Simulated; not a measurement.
**Run report: Mg$_{3}$CdSe$_{4}$, single-point calculation**

- system: Mg$_{3}$CdSe$_{4}$ (R-3m, 8 atoms in the cell)
- method: DFT PBE, scalar-relativistic, plane waves, PAW, no spin polarisation

The structure was made by a generator, so it may or may not be a known phase.

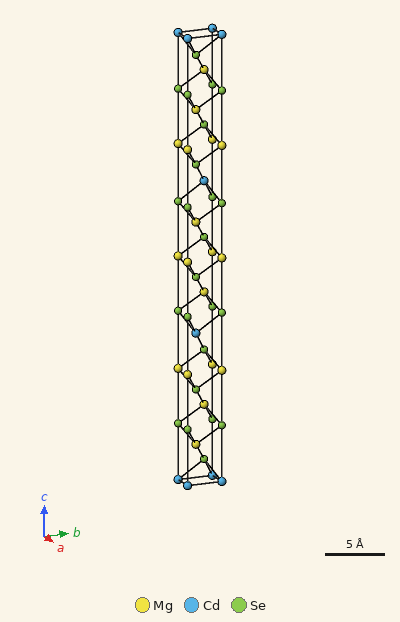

**Figure 1.** The input geometry (ball-and-stick view of the cell 3 times as large as that of the calculation, set on its symmetry axes, seen slightly off an axis). An atom can appear more than once, as a periodic image. Near neighbours in the periodic cell (some may lie outside the picture): Mg has 6 Se at 2.76 to 2.77 Å; Cd has 6 Se at 2.84 Å; Se has 3 Cd at 2.84 Å and 3 Mg at 2.76 Å; Se has 6 Mg at 2.77 Å.

**Key numbers**

- outcome: converged
- space group (tolerance 0.01 Å): R-3m (166)
- electrons treated: 114
- free energy: −35910.5077 eV
- Fermi energy: 8.624 eV
- gap on the k-point mesh: 1.00 eV
- hardware: 4 threads of AMD EPYC (Zen 5), 32 GiB of memory available, shared host
- wall time: 9.2 s (CPU time 35 s)
- peak memory: 1.6 GiB

**Input**
```yaml
crystal:
  lattice:
    - [1.9691370199, 1.1368817885, 12.8728722]
    - [-1.9691370199, 1.1368817885, 12.8728722]
    - [0.0, -2.273763577, 12.8728722]
  atoms:
    - { symbol: Mg, position: [0.248533, 0.248533, 0.248533] }
    - { symbol: Mg, position: [0.5, 0.5, 0.5] }
    - { symbol: Mg, position: [0.751467, 0.751467, 0.751467] }
    - { symbol: Cd, position: [0.0, 0.0, 0.0] }
    - { symbol: Se, position: [0.622435, 0.622435, 0.622435] }
    - { symbol: Se, position: [0.87424, 0.87424, 0.87424] }
    - { symbol: Se, position: [0.12576, 0.12576, 0.12576] }
    - { symbol: Se, position: [0.377565, 0.377565, 0.377565] }
basis:
  ecutwfc: 420
kpoints:
  mp_grid: { grid: [12, 12, 12] }
hamiltonian:
  xc: pbe
scf:
  occupations: { method: gaussian, width: 0.02 }
output:
  forces: false
  stress: false
  eigenvalues: true
  eigenstates:
    kpoints:
      - [0.5, 0.5, 0.5]
      - [0.506267958, 0.493732042, 0.5]
      - [0.493732042, 0.506267958, 0.5]
      - [0.503618807, 0.503618807, 0.492762386]
      - [0.496381193, 0.496381193, 0.507237614]
      - [0.540975625, 0.540975625, 0.540975625]
      - [0.459024375, 0.459024375, 0.459024375]
      - [0.506990999, 0.498126768, 0.494882234]
      - [0.493009001, 0.501873232, 0.505117766]
      - [0.533406258, 0.524542027, 0.528974142]
      - [0.466593742, 0.475457973, 0.471025858]
      - [0.531533025, 0.531533025, 0.523856376]
      - [0.468466975, 0.468466975, 0.476143624]
      - [0.529365414, 0.5221278, 0.519478649]
      - [0.470634586, 0.4778722, 0.480521351]
      - [0.0, 0.5, 0.5]
      - [0.006267958, 0.493732042, 0.5]
      - [-0.006267958, 0.506267958, 0.5]
      - [0.003618807, 0.503618807, 0.492762386]
      - [-0.003618807, 0.496381193, 0.507237614]
      - [0.040975625, 0.540975625, 0.540975625]
      - [-0.040975625, 0.459024375, 0.459024375]
      - [0.006990999, 0.498126768, 0.494882234]
      - [-0.006990999, 0.501873232, 0.505117766]
      - [0.033406258, 0.524542027, 0.528974142]
      - [-0.033406258, 0.475457973, 0.471025858]
      - [0.031533025, 0.531533025, 0.523856376]
      - [-0.031533025, 0.468466975, 0.476143624]
      - [0.029365414, 0.5221278, 0.519478649]
      - [-0.029365414, 0.4778722, 0.480521351]
    e_range: [-2.503313, 2.503313]
checkpoint:
  read: start.run
  write: ck
  compress: false
  write_wavefunctions: false
  write_every: 100000
```

Launched with:
```bash
dft run input.yaml --threads 4 --pin off --max-ram 8192MiB --backend cpu --events-out ev --progress --plain --runs-dir out
```

**Log**
```
Warning: checkpoint.read: basis.xc_grid differs: saved 2, current 1 (points along each axis for each point of the dense box; where the key is left out runs that use forces, runs that use the stress, dielectric runs by a finite field, finite-displacement phonons, runs of phonons.displacement_patterns under a GGA or a meta-GGA, phonons by method: dfpt, dielectric runs by the response, runs on support functions, runs on PAW files under a meta-GGA or a hybrid on one, runs at kind: all_electron or under a hybrid on a GGA, runs under a text's formulas of a gradient, and runs on PAW files that evaluate rPW86 or Becke's exchange or LYP's correlation can take a finer level, which can go by the root key accuracy; a number is taken as typed: the saved number, typed, holds this deck to the state's level, where the deck is accepted there); the SCF iterates at this deck's level from the saved density; a trajectory continued from that state goes on on another energy surface; basis.xc_grid: 2, typed and accepted, keeps it on the saved one
basis.fft_grid_basis auto: the FFT boxes are laid along the combinations [[1, 0, -1], [0, 1, -1], [0, 0, 1]] of the cell's own vectors, 3.938, 3.938 and 13.072 Å long. The dense box has 27×27×90 points. Along the cell's own vectors, as sized, it would have 90×90×90, 11.11 times as many. Of the 12 symmetry operations that the crystal satisfies within crystal.symmetry.tolerance (time reversal apart; of a slab, those that keep its plane) the dense box along the cell's own vectors carries 12, and the one as laid loses 8 of those. basis.fft_grid_basis: typed keeps the cell's own vectors: state it where this run's energies or levels are differenced outside the engine with another run's, or held beside a run that keeps those vectors.
Engine: dft, x86_64-unknown-linux-gnu
Pseudopotentials: kind: paw
Pseudopotential: Mg, paw, valence charge 10, recommended cutoff 420 eV (normal), Mg.paw
Pseudopotential: Cd, paw, valence charge 20, recommended cutoff 420 eV (normal), Cd.paw
Pseudopotential: Se, paw, valence charge 16, recommended cutoff 420 eV (normal), Se.paw
Functional definition: PBE
  parameter kappa = 0.804
  parameter beta = 0.06672455060314922
  exchange = pbe_x(kappa = kappa, mu = beta*pi^2/3)
  correlation = pbe_c(beta = beta)
Crystal: 8 atoms, lattice volume = 172.909 Å³
Basis set: ecut = 420 eV, 3403 PW (Γ), FFT grids on a1−a3, a2−a3, a3
Bands: 69, of which v1, the nominal top of the filled ones, is band 57 counted from 1 (56 counted from 0)
Symmetry: 12 space group operations
Space group: R-3m (ITA 166), of the structure as read, at distance tolerance 5.6e-5 Å
k-points: 189 of 1728
Non-local potential: Mg, projectors of the file, l = 0: 3, l = 1: 2, l = 2: 1
Non-local potential: Cd, projectors of the file, l = 0: 3, l = 1: 2, l = 2: 2, l = 3: 1
Non-local potential: Se, projectors of the file, l = 0: 2, l = 1: 2, l = 2: 3, l = 3: 1
PAW form: soft (Blöchl's): semilocal exchange-correlation on the pseudo side does not see the compensation charge
PAW one-centre angular grid: Mg, 110 points (default); XC on 64 Gauss nodes
PAW one-centre angular grid: Cd, 590 points (default); XC on 64 Gauss nodes
PAW one-centre angular grid: Se, 590 points (default); XC on 64 Gauss nodes
Initial density: read from a saved state, or passed on in memory by an earlier SCF of this step, an earlier step, the calling program or the single point that the run made first
Initial wavefunctions: pseudopotential atomic-orbital guess
Functional: x = pbe(κ = 0.804, μ = 0.2195149727645171), c = pbe(β = 0.06672455060314922)
iter 1 solved again at ethr=1.00e-7 eV; its pass at ethr=3.10e-3 eV (dr2=1.14e-4 eV) is discarded
SCF iter   1: F=—  HF=-35910.507674 eV  |F-HF|=—  |Δ(HF+E_count)|=         —  Δρ=2.42e-6  dr2=9.14e-9  ethr=1.00e-7  ⟨swp⟩=3.3  Hψ=79281  notcnv=0
eigensolver tolerance schedule: the retry pair's looser diagonalisation over-reported the residual by 12516.02 of it (diagonalisation noise at 0.68 of the residual, at the tolerance the schedule requests for it); recorded, not acted on — ethr = c·dr2/N_el stays at c = 1.0e-1
preconditioner: auto → Resta (q_TF=auto, 2.545 Å⁻¹)  ε∞=3.8  [insulator: Δε(μ)=1.003 eV  Ē_g=10.867 eV  σ=0.020 eV  W_gap=1.00  n_scr=52 (ndim 8)  ℏωp=18.3 eV  f_vac=0.003  D(μ)=0.00/eV (n_scr^D=0)  ε∞_Penn≈3.8]
SCF iter   2: F=—  HF=-35910.507708 eV  |F-HF|=—  |Δ(HF+E_count)|=   3.32e-5  Δρ=1.13e-6  dr2=2.07e-9  ethr=8.02e-12  ⟨swp⟩=6.4  Hψ=51899  notcnv=0
SCF iter   3: F=-35910.507708 eV  HF=-35910.507708 eV  |F-HF|=5.60e-10  |Δ(HF+E_count)|=   1.14e-9  Δρ=6.29e-7  dr2=6.73e-10  ethr=1.81e-12  ⟨swp⟩=1.0  Hψ=28112  notcnv=0
SCF 1 converged in 3 iterations: F = -35910.507708 eV  dr2 = 6.73e-10
  greatest PAW one-centre occupation: 1.000 electrons in one spin orbital (limit 2), on the Cd atom at site 3 (counted from 0), in its partial waves of l = 0
NSCF: frozen V_eff on 30 k-points
SCF converged after 3 iterations
Free energy (F): -35910.507708 eV
Harris-Foulkes:  -35910.507708 eV  (|F-HF|=5.60e-10)
Internal energy: -35910.507708 eV  (E = F + TS)
E sigma→0 (E₀):  -35910.507708 eV
Fermi energy:    8.623914 eV
--- Per-component energies (eV) ---
  E_band       = -2947.248271
  E_kinetic    = 1211.826341
  E_local      = -17738.057967  (includes V_loc(G=0)·N_el)
  E_nonlocal   = -2065.611641
  E_hartree    = 8062.939367
  E_xc         = -683.906486
  E_vxc        = -731.166571  (∫ρ·V_xc dr)
  E_paw        = -12606.575778  (= ΣΔE_a)
  E_vpaw       = 249.884899  (= ΣTr[D̂ρ^β])
  E_aug_tail   = -0.002307  (compensation charges beyond the density's cutoff)
  E_ewald      = -12091.119236
  E_smearing   = -0.000000  (= −TS)
  E_closure    = 0.000000  (closes the sum)
  Σ components = -35910.507708   (vs F -35910.507708, Δ=0.00e0)
--- Band table (eV; the first three rows and the last of 189) ---
  k-point 0: bands = ["-93.6559", "-67.4313", "-67.3690", "-67.3690", "-54.7324", "-54.7324", "-54.7225", "-38.2609", "-38.2609", "-38.2608", "-38.2608", "-38.2599", "-38.2599", "-38.2509", "-38.2509", "-38.2509", "-38.2509", "-38.1644", "-38.1644", "-38.1643", "-38.1643", "-38.1585", "-38.1585", "-38.1583", "-38.1583", "-38.1553", "-38.1553", "-34.1875", "-34.1826", "-34.1826", "-34.1243", "-34.1243", "-34.1211", "-34.1211", "-34.1211", "-34.1211", "-4.7036", "-4.2759", "-4.2365", "-3.6834", "0.2219", "0.2219", "0.2752", "0.4217", "0.4217", "3.2537", "4.9431", "5.0754", "7.4832", "7.4832", "7.6273", "7.6273", "7.9268", "7.9331", "7.9331", "8.0854", "8.0854", "9.7957", "11.6790", "11.8259", "11.8261", "13.9572", "13.9572", "14.7698", "14.9227", "14.9227", "15.1177", "15.1177", "15.6377"]
  k-point 1: bands = ["-93.6559", "-67.4313", "-67.3690", "-67.3690", "-54.7325", "-54.7325", "-54.7225", "-38.2609", "-38.2609", "-38.2608", "-38.2608", "-38.2599", "-38.2599", "-38.2509", "-38.2509", "-38.2509", "-38.2509", "-38.1644", "-38.1644", "-38.1643", "-38.1642", "-38.1585", "-38.1585", "-38.1583", "-38.1583", "-38.1553", "-38.1553", "-34.1875", "-34.1828", "-34.1827", "-34.1243", "-34.1242", "-34.1212", "-34.1212", "-34.1211", "-34.1211", "-4.6544", "-4.2493", "-4.1879", "-3.6649", "0.2279", "0.2310", "0.2877", "0.4185", "0.4218", "3.3251", "4.8848", "5.1345", "7.1302", "7.3209", "7.3471", "7.3692", "7.5398", "7.6855", "7.8815", "8.0158", "8.0648", "10.3300", "12.0677", "12.1132", "12.2221", "13.4219", "14.1803", "14.2857", "14.6781", "14.8178", "14.9284", "15.1955", "15.5367"]
  k-point 2: bands = ["-93.6559", "-67.4312", "-67.3690", "-67.3690", "-54.7327", "-54.7325", "-54.7225", "-38.2609", "-38.2609", "-38.2608", "-38.2608", "-38.2599", "-38.2598", "-38.2509", "-38.2509", "-38.2509", "-38.2508", "-38.1644", "-38.1643", "-38.1643", "-38.1642", "-38.1585", "-38.1585", "-38.1583", "-38.1582", "-38.1553", "-38.1552", "-34.1874", "-34.1831", "-34.1827", "-34.1242", "-34.1242", "-34.1216", "-34.1216", "-34.1212", "-34.1212", "-4.5128", "-4.1623", "-4.0636", "-3.6143", "0.2423", "0.2518", "0.3258", "0.4113", "0.4267", "3.5351", "4.7235", "5.1891", "6.3079", "6.4571", "6.6492", "7.1182", "7.1952", "7.3015", "7.7455", "7.9445", "7.9864", "11.0559", "12.0907", "12.2771", "12.9417", "13.5234", "13.9444", "14.1281", "14.3939", "14.7537", "14.8261", "14.9151", "15.2791"]
  k-point 188: bands = ["-93.6559", "-67.4313", "-67.3690", "-67.3690", "-54.7325", "-54.7325", "-54.7225", "-38.2609", "-38.2609", "-38.2608", "-38.2608", "-38.2599", "-38.2599", "-38.2509", "-38.2509", "-38.2509", "-38.2509", "-38.1644", "-38.1644", "-38.1643", "-38.1643", "-38.1585", "-38.1585", "-38.1583", "-38.1583", "-38.1553", "-38.1553", "-34.1875", "-34.1826", "-34.1826", "-34.1243", "-34.1243", "-34.1211", "-34.1211", "-34.1211", "-34.1211", "-4.5845", "-4.5788", "-3.9031", "-3.8359", "0.2219", "0.2219", "0.2765", "0.4217", "0.4217", "3.6444", "3.8367", "6.6832", "6.6870", "7.4543", "7.4543", "7.7244", "7.7244", "7.8279", "7.8279", "8.1223", "8.1223", "10.6899", "11.1495", "11.7813", "11.7950", "14.2276", "14.2276", "14.2474", "14.2474", "14.8617", "15.2439", "15.5343", "15.5343"]
```

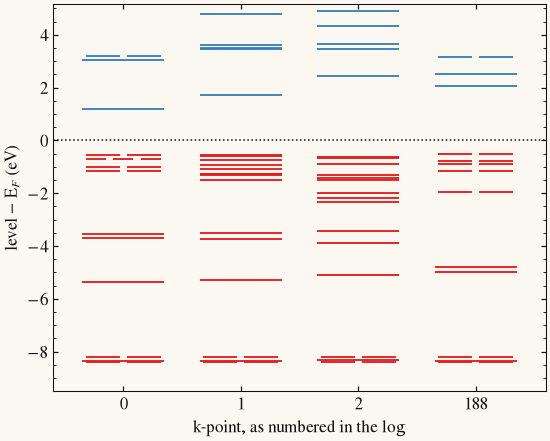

**Figure 2.** Kohn–Sham levels near the Fermi level (dotted) at the few k-points that the log prints; levels within 0.02 eV of each other stand side by side. Among these points the highest filled and lowest empty levels are 1.67 eV apart; the gap on the full mesh, 1.00 eV, has an edge at a point that isn't printed.
